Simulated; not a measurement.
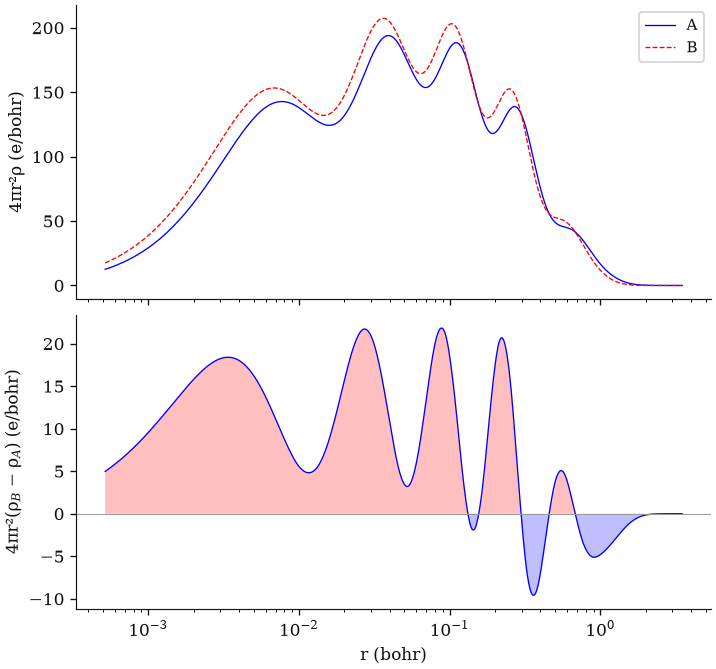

Two nuclei with the same 82 electrons, [Xe] 4f14 5d10 5f2 6s2 (high spin), were computed: Bk¹⁵⁺; No²⁰⁺. Theory: scalar-relativistic Kohn-Sham, SCAN, spin-polarised, spherical densities, finite nucleus (computed with the in-house radial solver).

The plot shows both radial densities and the radial density of run B less that of run A; on the logarithmic r axis, areas aren't charges.

Q: Which run is A and which is B? Where does the charge move?

Answer: A is Bk¹⁵⁺; B is No²⁰⁺. B holds 4.1 electrons more than A where the difference is positive (most at r = 0.088 bohr) and 4.1 electrons fewer where it is negative (most at r = 0.36 bohr), with no net change. The larger nuclear charge draws every shell in.

Timing: of two timed runs behind this, the shorter needed 0.29 s of wall time and the longer 0.32 s, on one thread (processor not recorded).
